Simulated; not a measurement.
# TiGe4: from a guess to a relaxed structure, part 2 of 3

Aim: relax a trial structure of TiGe4 and see where it ends.

DFT PBE, scalar-relativistic, plane waves, PAW.

## Step 3: Coarse relaxation

Changes to input.yaml since step 2:

```diff
@@ -29 +29,6 @@
   eigenvalues: true
+relax:
+  adjacent_minimum: "off"
+  f_tol: 0.04
+  max_steps: 70
+  cell: { stress_tol: 0.4 }
```

On the command line:

```console
$ dft run input.yaml --threads 1 --pin off --max-ram 2560MiB --backend cpu --events-out ev --progress --plain --runs-dir out
```

The program printed:

```text
Warning: RAYON_NUM_THREADS=1 ignored (pool sized by the plan → 1); use --threads N
Engine: dft, x86_64-unknown-linux-gnu
Pseudopotentials: kind: paw
Pseudopotential: Ti, paw, valence charge 12, recommended cutoff 420 eV (normal), Ti.paw
Pseudopotential: Ge, paw, valence charge 14, recommended cutoff 420 eV (normal), Ge.paw
Functional definition: PBE
  parameter kappa = 0.804
  parameter beta = 0.06672455060314922
  exchange = pbe_x(kappa = kappa, mu = beta*pi^2/3)
  correlation = pbe_c(beta = beta)
Crystal: 10 atoms, lattice volume = 219.285 Å³
Basis set: ecut = 420 eV, 4279 PW (Γ), exchange–correlation on 96×96×96 points (8 copies of the dense FFT grid, shifted against one another)
Bands: 82, of which v1, the nominal top of the filled ones, is band 68 counted from 1 (67 counted from 0)
Symmetry: 48 space group operations
Space group: Fm-3m (ITA 225), of the structure as read, at distance tolerance 6.0e-5 Å
k-points: 8 of 64
Non-local potential: Ti, projectors of the file, l = 0: 3, l = 1: 2, l = 2: 3, l = 3: 1
Non-local potential: Ge, projectors of the file, l = 0: 2, l = 1: 2, l = 2: 3, l = 3: 1
PAW form: soft (Blöchl's): semilocal exchange-correlation on the pseudo side does not see the compensation charge
PAW one-centre angular grid: Ti, 590 points (default); XC on 64 Gauss nodes
PAW one-centre angular grid: Ge, 590 points (default); XC on 64 Gauss nodes
Initial density: superposition of atomic densities (neutral atoms: chi_scale 0, normalization atom), corrected by the library's trained network
Initial wavefunctions: pseudopotential atomic-orbital guess
Functional: x = pbe(κ = 0.804, μ = 0.2195149727645171), c = pbe(β = 0.06672455060314922)
SCF iter   1: F=—  HF=-39330.331975 eV  |F-HF|=—  |Δ(HF+E_count)|=         —  Δρ=5.10e-3  dr2=9.51e-2  ethr=1.77e-3  ⟨swp⟩=5.8  Hψ=2601  notcnv=0
preconditioner: auto → Kerker (q_TF=auto, 2.519 Å⁻¹)  [metal: Δε(μ)=0.021 eV  Ē_g=19.062 eV  σ=0.100 eV  W_gap=0.12  n_scr=58 (ndim 8)  ℏωp=26.3 eV  f_vac=0.000  D(μ)=18.42/eV (n_scr^D=228)]
SCF iter   2: F=—  HF=-39330.320752 eV  |F-HF|=—  |Δ(HF+E_count)|=   1.12e-2  Δρ=2.93e-3  dr2=3.47e-2  ethr=6.99e-5  ⟨swp⟩=2.0  Hψ=961  notcnv=0
SCF iter   3: F=—  HF=-39330.316475 eV  |F-HF|=—  |Δ(HF+E_count)|=   4.28e-3  Δρ=1.17e-3  dr2=5.30e-3  ethr=2.55e-5  ⟨swp⟩=2.0  Hψ=1094  notcnv=0
SCF iter   4: F=—  HF=-39330.314768 eV  |F-HF|=—  |Δ(HF+E_count)|=   1.71e-3  Δρ=2.75e-4  dr2=1.89e-4  ethr=3.89e-6  ⟨swp⟩=2.0  Hψ=1112  notcnv=0
SCF iter   5: F=—  HF=-39330.314837 eV  |F-HF|=—  |Δ(HF+E_count)|=   6.91e-5  Δρ=1.06e-4  dr2=3.10e-5  ethr=1.39e-7  ⟨swp⟩=2.0  Hψ=1081  notcnv=0
SCF iter   6: F=—  HF=-39330.314750 eV  |F-HF|=—  |Δ(HF+E_count)|=   8.63e-5  Δρ=3.16e-5  dr2=3.25e-6  ethr=2.28e-8  ⟨swp⟩=2.0  Hψ=1108  notcnv=0  defer=1
SCF iter   7: F=—  HF=-39330.314751 eV  |F-HF|=—  |Δ(HF+E_count)|=   6.59e-7  Δρ=2.03e-5  dr2=1.10e-6  ethr=2.39e-9  ⟨swp⟩=2.0  Hψ=1110  notcnv=0  defer=1
SCF iter   8: F=—  HF=-39330.314750 eV  |F-HF|=—  |Δ(HF+E_count)|=   6.95e-7  Δρ=6.00e-6  dr2=1.52e-7  ethr=8.08e-10  ⟨swp⟩=2.0  Hψ=1106  notcnv=0  defer=1
SCF iter   9: F=-39330.314750 eV  HF=-39330.314750 eV  |F-HF|=5.04e-9  |Δ(HF+E_count)|=   6.78e-9  Δρ=1.35e-6  dr2=7.36e-9  ethr=7.35e-11  ⟨swp⟩=8.8  Hψ=2206  notcnv=0
SCF 1 converged in 9 iterations: F = -39330.314750 eV  dr2 = 7.36e-9
relax step   1: F+E_penalty+E_count = -39330.31475027 eV  Δ(F+E_penalty+E_count) = +0.000e0 eV  max|allowed force component| = 1.682e1 eV/Å  Δτ_max = 0.0000 Å  P = +36.534 GPa  Ω = 219.285 Å³  (9 SCF iters, dr2 threshold 1.00e-7 eV, accepted)
Crystal: 10 atoms, lattice volume = 227.048 Å³
Basis set: ecut = 420 eV, 4477 PW (Γ), exchange–correlation on 96×96×96 points (8 copies of the dense FFT grid, shifted against one another)
Initial density: handed on by an earlier stage of this run
Initial wavefunctions: those handed on with the density
iter 1 solved again at ethr=7.12e-4 eV; its pass at ethr=3.10e-3 eV (dr2=9.68e-1 eV) is discarded
SCF iter   1: F=—  HF=-39344.543432 eV  |F-HF|=—  |Δ(HF+E_count)|=         —  Δρ=1.47e-2  dr2=9.64e-1  ethr=7.12e-4  ⟨swp⟩=1.0  Hψ=3311  notcnv=0
preconditioner: auto → Kerker (q_TF=auto, 2.505 Å⁻¹)  [metal: Δε(μ)=0.049 eV  Ē_g=19.284 eV  σ=0.100 eV  W_gap=0.27  n_scr=58 (ndim 8)  ℏωp=27.0 eV  f_vac=0.000  D(μ)=13.42/eV (n_scr^D=136)]
SCF iter   2: F=—  HF=-39344.457547 eV  |F-HF|=—  |Δ(HF+E_count)|=   8.59e-2  Δρ=9.36e-3  dr2=4.39e-1  ethr=7.09e-4  ⟨swp⟩=2.0  Hψ=821  notcnv=0
SCF iter   3: F=—  HF=-39344.400543 eV  |F-HF|=—  |Δ(HF+E_count)|=   5.70e-2  Δρ=3.40e-3  dr2=5.33e-2  ethr=3.23e-4  ⟨swp⟩=2.5  Hψ=1255  notcnv=0
SCF iter   4: F=—  HF=-39344.377796 eV  |F-HF|=—  |Δ(HF+E_count)|=   2.27e-2  Δρ=1.25e-3  dr2=4.19e-3  ethr=3.92e-5  ⟨swp⟩=2.0  Hψ=1171  notcnv=0  defer=2
SCF iter   5: F=—  HF=-39344.378019 eV  |F-HF|=—  |Δ(HF+E_count)|=   2.23e-4  Δρ=2.17e-4  dr2=1.60e-4  ethr=3.08e-6  ⟨swp⟩=2.0  Hψ=1130  notcnv=0  defer=2
SCF iter   6: F=—  HF=-39344.377931 eV  |F-HF|=—  |Δ(HF+E_count)|=   8.76e-5  Δρ=1.02e-4  dr2=2.96e-5  ethr=1.17e-7  ⟨swp⟩=2.0  Hψ=1079  notcnv=0  defer=2
SCF iter   7: F=—  HF=-39344.377911 eV  |F-HF|=—  |Δ(HF+E_count)|=   2.02e-5  Δρ=4.07e-5  dr2=5.23e-6  ethr=2.18e-8  ⟨swp⟩=2.0  Hψ=1128  notcnv=0  defer=2
SCF iter   8: F=-39344.377910 eV  HF=-39344.377910 eV  |F-HF|=1.24e-7  |Δ(HF+E_count)|=   5.87e-7  Δρ=1.32e-5  dr2=5.99e-7  ethr=7.35e-10  ⟨swp⟩=6.8  Hψ=2728  notcnv=0
the search or the solves at the SCF's close seem to have found levels that the self-consistency loop had missed (the run counts 1). By its estimate they hold under 1e-12 electrons; where the run keeps them, the occupations were computed again with them
SCF 2 converged in 8 iterations: F = -39344.377910 eV  dr2 = 5.99e-7
relax step   2: F+E_penalty+E_count = -39344.37791035 eV  Δ(F+E_penalty+E_count) = -1.406e1 eV  max|allowed force component| = 6.566e0 eV/Å  Δτ_max = 0.1949 Å  P = +11.422 GPa  Ω = 227.048 Å³  energy of the carried Pulay correction = -2.122e-3 eV  (8 SCF iters, dr2 threshold 1.00e-6 eV, accepted)
Crystal: 10 atoms, lattice volume = 215.908 Å³
iter 1 solved again at ethr=2.84e-4 eV; its pass at ethr=3.10e-3 eV (dr2=3.86e-1 eV) is discarded
SCF iter   1: F=—  HF=-39348.433450 eV  |F-HF|=—  |Δ(HF+E_count)|=         —  Δρ=1.04e-2  dr2=3.83e-1  ethr=2.84e-4  ⟨swp⟩=1.0  Hψ=3156  notcnv=0
preconditioner: auto → Kerker (q_TF=auto, 2.526 Å⁻¹)  [metal: Δε(μ)=0.018 eV  Ē_g=19.249 eV  σ=0.100 eV  W_gap=0.10  n_scr=58 (ndim 8)  ℏωp=27.7 eV  f_vac=0.000  D(μ)=15.03/eV (n_scr^D=168)]
SCF iter   2: F=—  HF=-39348.400108 eV  |F-HF|=—  |Δ(HF+E_count)|=   3.33e-2  Δρ=6.47e-3  dr2=1.69e-1  ethr=2.82e-4  ⟨swp⟩=1.4  Hψ=661  notcnv=0
SCF iter   3: F=—  HF=-39348.372689 eV  |F-HF|=—  |Δ(HF+E_count)|=   2.74e-2  Δρ=1.82e-3  dr2=1.22e-2  ethr=1.24e-4  ⟨swp⟩=2.0  Hψ=1215  notcnv=0
SCF iter   4: F=—  HF=-39348.367127 eV  |F-HF|=—  |Δ(HF+E_count)|=   5.56e-3  Δρ=7.20e-4  dr2=1.47e-3  ethr=8.99e-6  ⟨swp⟩=2.0  Hψ=1130  notcnv=0
SCF iter   5: F=—  HF=-39348.367181 eV  |F-HF|=—  |Δ(HF+E_count)|=   5.34e-5  Δρ=1.18e-4  dr2=3.20e-5  ethr=1.08e-6  ⟨swp⟩=2.0  Hψ=1132  notcnv=0
SCF iter   6: F=—  HF=-39348.367102 eV  |F-HF|=—  |Δ(HF+E_count)|=   7.88e-5  Δρ=4.37e-5  dr2=6.55e-6  ethr=2.35e-8  ⟨swp⟩=2.0  Hψ=1121  notcnv=0
SCF iter   7: F=—  HF=-39348.367099 eV  |F-HF|=—  |Δ(HF+E_count)|=   2.47e-6  Δρ=2.18e-5  dr2=1.22e-6  ethr=4.82e-9  ⟨swp⟩=2.0  Hψ=1131  notcnv=0
SCF iter   8: F=-39348.367099 eV  HF=-39348.367099 eV  |F-HF|=4.43e-8  |Δ(HF+E_count)|=   8.07e-7  Δρ=6.36e-6  dr2=1.30e-7  ethr=7.35e-10  ⟨swp⟩=5.5  Hψ=2206  notcnv=0
SCF 3 converged in 8 iterations: F = -39348.367099 eV  dr2 = 1.30e-7
relax step   3: F+E_penalty+E_count = -39348.36709859 eV  Δ(F+E_penalty+E_count) = -3.989e0 eV  max|allowed force component| = 2.865e0 eV/Å  Δτ_max = 0.1645 Å  P = +6.869 GPa  Ω = 215.908 Å³  energy of the carried Pulay correction = +9.467e-4 eV  (8 SCF iters, dr2 threshold 1.00e-6 eV, accepted)
[... 12 lines left out ...]
relax step   4: F+E_penalty+E_count = -39349.49637591 eV  Δ(F+E_penalty+E_count) = -1.129e0 eV  max|allowed force component| = 1.140e0 eV/Å  Δτ_max = 0.0690 Å  P = +0.726 GPa  Ω = 230.744 Å³  energy of the carried Pulay correction = -3.107e-3 eV  (7 SCF iters, dr2 threshold 1.00e-6 eV, accepted)
[... 10 lines left out ...]
relax step   5: F+E_penalty+E_count = -39349.73743342 eV  Δ(F+E_penalty+E_count) = -2.411e-1 eV  max|allowed force component| = 2.215e-1 eV/Å  Δτ_max = 0.0594 Å  P = +0.577 GPa  Ω = 229.250 Å³  energy of the carried Pulay correction = -2.711e-3 eV  (6 SCF iters, dr2 threshold 1.00e-6 eV, accepted)
[... 10 lines left out ...]
relax step   6: F+E_penalty+E_count = -39349.74999398 eV  Δ(F+E_penalty+E_count) = -1.256e-2 eV  max|allowed force component| = 1.760e-3 eV/Å  Δτ_max = 0.0142 Å  P = -0.139 GPa  Ω = 232.101 Å³  energy of the carried Pulay correction = -3.465e-3 eV  (6 SCF iters, dr2 threshold 1.00e-6 eV, accepted)
Initial wavefunctions: pseudopotential atomic-orbital guess (no wavefunctions were taken with the density)
iter 1 solved again at ethr=4.09e-7 eV; its pass at ethr=3.10e-3 eV (dr2=5.56e-4 eV) is discarded
SCF iter   1: F=—  HF=-39349.708779 eV  |F-HF|=—  |Δ(HF+E_count)|=         —  Δρ=1.61e-3  dr2=1.80e-4  ethr=4.09e-7  ⟨swp⟩=2.4  Hψ=3869  notcnv=0
preconditioner: auto → Kerker (q_TF=auto, 2.496 Å⁻¹)  [metal: Δε(μ)=0.010 eV  Ē_g=19.017 eV  σ=0.100 eV  W_gap=0.05  n_scr=58 (ndim 8)  ℏωp=26.7 eV  f_vac=0.000  D(μ)=14.06/eV (n_scr^D=136)]
SCF iter   2: F=—  HF=-39349.741670 eV  |F-HF|=—  |Δ(HF+E_count)|=   3.29e-2  Δρ=8.13e-4  dr2=3.62e-5  ethr=1.32e-7  ⟨swp⟩=2.0  Hψ=824  notcnv=0
SCF iter   3: F=—  HF=-39349.751586 eV  |F-HF|=—  |Δ(HF+E_count)|=   9.92e-3  Δρ=1.83e-4  dr2=4.08e-6  ethr=2.66e-8  ⟨swp⟩=2.0  Hψ=783  notcnv=0
SCF iter   4: F=—  HF=-39349.752008 eV  |F-HF|=—  |Δ(HF+E_count)|=   4.22e-4  Δρ=2.39e-5  dr2=4.03e-7  ethr=3.00e-9  ⟨swp⟩=1.0  Hψ=656  notcnv=0
SCF iter   5: F=—  HF=-39349.752015 eV  |F-HF|=—  |Δ(HF+E_count)|=   7.23e-6  Δρ=5.54e-6  dr2=8.39e-8  ethr=2.97e-10  ⟨swp⟩=2.0  Hψ=1125  notcnv=0
SCF iter   6: F=—  HF=-39349.752015 eV  |F-HF|=—  |Δ(HF+E_count)|=   9.69e-9  Δρ=1.65e-6  dr2=1.07e-8  ethr=6.17e-11  ⟨swp⟩=2.0  Hψ=1102  notcnv=0
SCF iter   7: F=-39349.752015 eV  HF=-39349.752015 eV  |F-HF|=8.73e-11  |Δ(HF+E_count)|=   2.15e-9  Δρ=3.37e-7  dr2=3.79e-10  ethr=4.71e-12  ⟨swp⟩=4.0  Hψ=1932  notcnv=0
SCF 7 converged in 7 iterations: F = -39349.752015 eV  dr2 = 3.79e-10
relax step   7: F+E_penalty+E_count = -39349.75201531 eV  Δ(F+E_penalty+E_count) = -2.021e-3 eV  max|allowed force component| = 1.781e-3 eV/Å  Δτ_max = 0.0000 Å  P = -0.151 GPa  Ω = 232.101 Å³  stress off target by 1.51e-1 GPa  SCF on the basis re-selected at this cell (its energy is not comparable with the rows above)  (7 SCF iters)
basis re-selected at this cell: Δ(F+E_penalty+E_count) = -2.021e-3 eV, ΔP = -0.012 GPa vs the last step (what re-selecting the basis moved, of the pressure what is left beyond the Pulay correction that the steps carried, after the strain that the cell walked since its last selection, with what the two solves' SCF thresholds leave and, on support functions, any second-order correction that the steps lacked; it is no measure of the basis error at this ecutwfc). This SCF's stress stands 1.51e-1 GPa from its target on what of the cell is left free (relax.cell.stress_tol is 4.00e-1 GPa) and its largest allowed force component is 1.78e-3 eV/Å (relax.f_tol is 4.00e-2 eV/Å): within both
SCF converged after 7 iterations
Free energy (F): -39349.752015 eV
Harris-Foulkes:  -39349.752015 eV  (|F-HF|=8.73e-11)
Internal energy: -39349.681798 eV  (E = F + TS)
E sigma→0 (E₀):  -39349.716907 eV
Entropy (-TS):   -0.070217 eV (-7.022 meV/atom)
Fermi energy:    8.629236 eV
--- Per-component energies (eV) ---
  E_band       = -1629.689853
  E_kinetic    = 1415.638261
  E_local      = -22027.858821  (includes V_loc(G=0)·N_el)
  E_nonlocal   = 3351.447333
  E_hartree    = 9592.044488
  E_xc         = -791.658367
  E_vxc        = -749.255307  (∫ρ·V_xc dr)
  E_paw        = -18232.006537  (= ΣΔE_a)
  E_vpaw       = -2803.752327  (= ΣTr[D̂ρ^β])
  E_aug_tail   = 0.002445  (compensation charges beyond the density's cutoff)
  E_ewald      = -12657.290599
  E_smearing   = -0.070217  (= −TS)
  E_closure    = -0.000000  (closes the sum)
  Σ components = -39349.752015   (vs F -39349.752015, Δ=0.00e0)
--- Forces (eV/Å), atoms counted from 1 ---
  atom   1  Ti    -0.00000000    -0.00000000    -0.00000000
  atom   2  Ti     0.00000000     0.00000000     0.00000000
  atom   3  Ge     0.00178056     0.00000000     0.00000000
  atom   4  Ge    -0.00178056    -0.00000000    -0.00000000
  atom   5  Ge    -0.00000000     0.00178056    -0.00000000
  atom   6  Ge     0.00000000    -0.00178056     0.00000000
  atom   7  Ge     0.00000000     0.00000000     0.00178056
  atom   8  Ge    -0.00000000    -0.00000000    -0.00178056
  atom   9  Ge     0.00000000    -0.00000000    -0.00000000
  atom  10  Ge     0.00000000    -0.00000000     0.00000000
  max |Σ_I F_I| component: 2.23e-19 eV/Å
--- Stress (GPa, compression-positive) ---
       -0.150786       0.000000       0.000000
        0.000000      -0.150786       0.000000
       -0.000000       0.000000      -0.150786
  P = ⅓ Tr σ = -0.1508 GPa (-1.508 kbar)
--- Band table (eV; the first three rows and the last of 8) ---
  k-point 0: bands = ["-49.3500", "-49.3499", "-25.5818", "-25.5818", "-25.5818", "-25.5812", "-25.5812", "-25.5812", "-16.5313", "-16.5313", "-16.3602", "-16.3602", "-16.3575", "-16.3575", "-16.3575", "-16.3056", "-16.3056", "-16.3056", "-16.0823", "-16.0487", "-16.0487", "-16.0487", "-16.0026", "-16.0026", "-16.0026", "-16.0018", "-16.0018", "-16.0018", "-15.9944", "-15.9894", "-15.9894", "-15.9856", "-15.9856", "-15.9856", "-15.9822", "-15.9822", "-15.9798", "-15.9798", "-15.9798", "-15.9746", "-15.9746", "-15.9746", "-15.9699", "-15.9651", "-15.9651", "-15.9651", "-15.8556", "-15.8556", "-4.0366", "-1.9903", "-0.2085", "-0.2085", "-0.2085", "1.7861", "1.7861", "3.6383", "3.6383", "3.6383", "4.6074", "5.4139", "5.4139", "5.4139", "8.6256", "8.7419", "8.7419", "8.7419", "8.8216", "8.8216", "9.0209", "9.0209", "9.0209", "9.0899", "9.0899", "9.8311", "9.8311", "9.8311", "10.0353", "10.0353", "10.0353", "10.8518", "10.8518", "11.4583"]
  k-point 1: bands = ["-49.3500", "-49.3499", "-25.5817", "-25.5817", "-25.5817", "-25.5813", "-25.5813", "-25.5813", "-16.5126", "-16.5126", "-16.3959", "-16.3959", "-16.3506", "-16.3505", "-16.3505", "-16.3141", "-16.3139", "-16.3139", "-16.0768", "-16.0524", "-16.0148", "-16.0148", "-15.9989", "-15.9980", "-15.9980", "-15.9967", "-15.9931", "-15.9931", "-15.9930", "-15.9886", "-15.9886", "-15.9868", "-15.9851", "-15.9851", "-15.9831", "-15.9831", "-15.9827", "-15.9827", "-15.9824", "-15.9757", "-15.9757", "-15.9743", "-15.9714", "-15.9703", "-15.9692", "-15.9692", "-15.8768", "-15.8768", "-3.8422", "-2.5195", "-0.0583", "-0.0583", "0.4073", "1.1603", "1.1603", "2.5733", "4.6756", "4.6756", "5.4948", "5.7435", "5.7435", "6.0068", "7.9820", "7.9820", "8.1224", "8.8066", "8.8066", "8.8157", "8.8980", "8.8980", "8.9231", "8.9571", "8.9571", "9.1812", "9.1812", "9.4944", "9.4944", "9.6962", "10.2951", "10.6187", "10.6187", "10.8525"]
  k-point 2: bands = ["-49.3500", "-49.3500", "-25.5815", "-25.5815", "-25.5815", "-25.5815", "-25.5815", "-25.5815", "-16.4617", "-16.4617", "-16.4614", "-16.4614", "-16.3331", "-16.3330", "-16.3329", "-16.3329", "-16.3327", "-16.3327", "-16.0640", "-16.0640", "-15.9935", "-15.9935", "-15.9935", "-15.9935", "-15.9902", "-15.9902", "-15.9899", "-15.9898", "-15.9881", "-15.9881", "-15.9881", "-15.9881", "-15.9839", "-15.9839", "-15.9839", "-15.9839", "-15.9833", "-15.9833", "-15.9765", "-15.9765", "-15.9765", "-15.9765", "-15.9733", "-15.9733", "-15.9337", "-15.9337", "-15.9335", "-15.9335", "-3.2951", "-3.2936", "0.4022", "0.4022", "0.4030", "0.4030", "1.4353", "1.4361", "6.2847", "6.2851", "6.4779", "6.4779", "6.4780", "6.4780", "6.8594", "6.8594", "6.8594", "6.8594", "7.9468", "7.9474", "8.8618", "8.8618", "8.8619", "8.8619", "9.1979", "9.1979", "9.1979", "9.1979", "9.4144", "9.4147", "11.0321", "11.0326", "11.5691", "11.5692"]
  k-point 7: bands = ["-49.3500", "-49.3500", "-25.5819", "-25.5819", "-25.5815", "-25.5815", "-25.5811", "-25.5811", "-16.5047", "-16.5047", "-16.4117", "-16.4117", "-16.3450", "-16.3450", "-16.3322", "-16.3321", "-16.3198", "-16.3198", "-16.0455", "-16.0455", "-16.0102", "-16.0102", "-16.0012", "-16.0012", "-15.9979", "-15.9979", "-15.9899", "-15.9899", "-15.9887", "-15.9887", "-15.9870", "-15.9870", "-15.9857", "-15.9857", "-15.9848", "-15.9848", "-15.9831", "-15.9831", "-15.9777", "-15.9777", "-15.9769", "-15.9769", "-15.9720", "-15.9720", "-15.9701", "-15.9701", "-15.8895", "-15.8895", "-3.2050", "-3.2034", "-0.5601", "-0.5601", "0.6466", "0.6473", "3.1985", "3.1986", "4.2191", "4.2191", "5.5442", "5.5442", "6.9841", "6.9843", "7.5832", "7.5839", "7.6398", "7.6398", "7.9547", "7.9547", "8.6373", "8.6376", "8.8549", "8.8549", "9.4506", "9.4506", "9.5552", "9.5555", "9.8372", "9.8372", "10.6607", "10.6607", "11.3195", "11.3195"]
--- Relaxed structure (6 steps of the walk, 6 accepted, 1 SCFs on fresh bases) ---
  F+E_penalty+E_count = -39349.75201531 eV   max|allowed force component| = 1.781e-3 eV/Å   (the final SCF, on the basis selected at the relaxed cell)
  cell:  # Å, volume = 232.1012 Å³
    - [8.662132398683266e-34, 4.877707826456766, 4.877707826456766]
    - [4.877707826456766, -9.362746053206412e-34, 4.877707826456766]
    - [4.877707826456766, 4.877707826456766, 5.031679882484395e-34]
  atoms:
    - { symbol: Ti, position: [0.25, 0.25, 0.25] }
    - { symbol: Ti, position: [0.75, 0.75, 0.75] }
    - { symbol: Ge, position: [0.2500125670361465, 0.7499874329638535, 0.7499874329638536] }
    - { symbol: Ge, position: [0.7499874329638534, 0.2500125670361466, 0.2500125670361466] }
    - { symbol: Ge, position: [0.7499874329638535, 0.2500125670361465, 0.7499874329638536] }
    - { symbol: Ge, position: [0.2500125670361466, 0.7499874329638534, 0.2500125670361466] }
    - { symbol: Ge, position: [0.7499874329638535, 0.7499874329638535, 0.2500125670361465] }
    - { symbol: Ge, position: [0.2500125670361466, 0.2500125670361466, 0.7499874329638534] }
    - { symbol: Ge, position: [-1.5222526932064346e-18, 6.523940113741876e-19, 6.523940113741852e-19] }
    - { symbol: Ge, position: [0.5, 0.5, 0.5] }
```

Run time: 2.9 min. Hardware: 1 thread of Intel Xeon at 2.50GHz (Skylake/Cascade Lake), shared host; peak memory 0.58 GiB.

The steps of the relaxation:

```csv
step,energy from step 1 (eV/cell),largest force component (eV/Å),pressure (GPa),volume (Å³)
1,0.0000,16.8201,36.53,219.28
2,-14.0632,6.5664,11.42,227.05
3,-18.0523,2.8649,6.87,215.91
4,-19.1816,1.1396,0.73,230.74
5,-19.4227,0.2215,0.58,229.25
6,-19.4352,0.0018,-0.14,232.10
7,-19.4373,0.0018,-0.15,232.10
```

Step 1 is the start. Step 7 repeats the geometry before it on a plane-wave basis chosen anew for that cell, so its energy need not be comparable with the rows above.

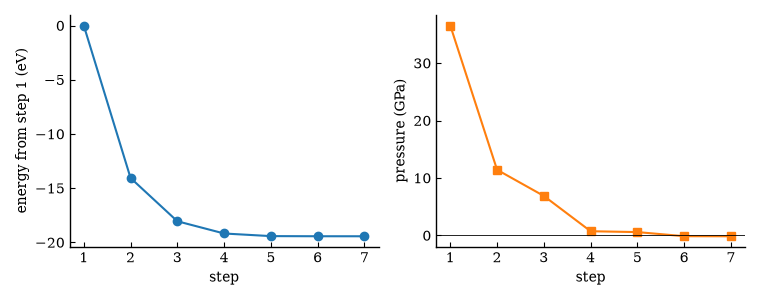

Energy and pressure along the relaxation.

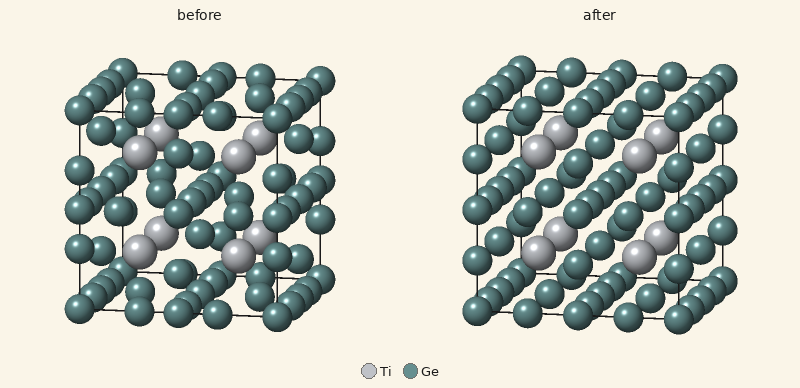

Before and after, at one scale.

Lengths and angles in the start's conventional setting:

|  | before | after | change |
| --- | --- | --- | --- |
| a (Å) | 9.572 | 9.755 | +1.9 % |
| b (Å) | 9.572 | 9.755 | +1.9 % |
| c (Å) | 9.572 | 9.755 | +1.9 % |
| volume (Å³/atom) | 21.93 | 23.21 | +5.8 % |
| shortest distance (Å) | 1.891 | 2.439 | +29.0 % |
| space group (0.01 Å) | Fm-3m | Pm-3m | changed |

(Part 2 of 3 ends here.)
